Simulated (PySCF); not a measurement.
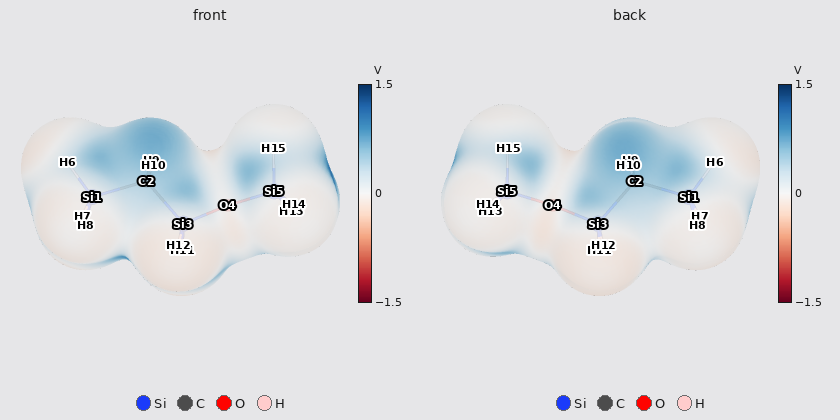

*CH10OSi3 (SMILES [SiH3]C[SiH2]O[SiH3]). The electrostatic potential painted on the density surface at 0.001 e/bohr³, seen from the front and from behind; red is negative and blue positive.*

Geometry: GFN2-xTB.

Method: PBE0/def2-SVPD, SCF density, gas phase (PySCF 2.14.0).

```xyz
15

Si   -2.8917   -0.2263   -0.1868
C    -1.1353    0.4750   -0.0761
Si    0.2313   -0.7619   -0.5122
O     1.6681   -0.0346   -0.3232
Si    3.1641    0.5471   -0.1493
H    -3.8584    0.8280    0.1400
H    -3.0577   -1.3295    0.7618
H    -3.1602   -0.7116   -1.5421
H    -0.9703    0.8543    0.9334
H    -1.0586    1.3402   -0.7361
H     0.1649   -1.1673   -1.9168
H     0.2345   -1.9143    0.3901
H     3.9088   -0.4113    0.6659
H     3.7328    0.6772   -1.4895
H     3.0233    1.8431    0.5135
```

**Which sites attract a positive test charge, and which a negative one?**

A positive charge is drawn to the negative regions and a negative charge to the positive ones. The most negative region (about −0.1 V) lies over the H atoms, the most positive (about +1.0 V) over Si5.

**What dipole moment does the calculation give?**

Its dipole moment is 0.63 D.

Timing: a run of the TDDFT PBE0/def2-SVPD calculation behind this (15 atoms in its input) needed 28 s of wall time on one thread of Arm Neoverse V1, with a peak memory of 0.82 GiB. The host was shared, so the time is rough.
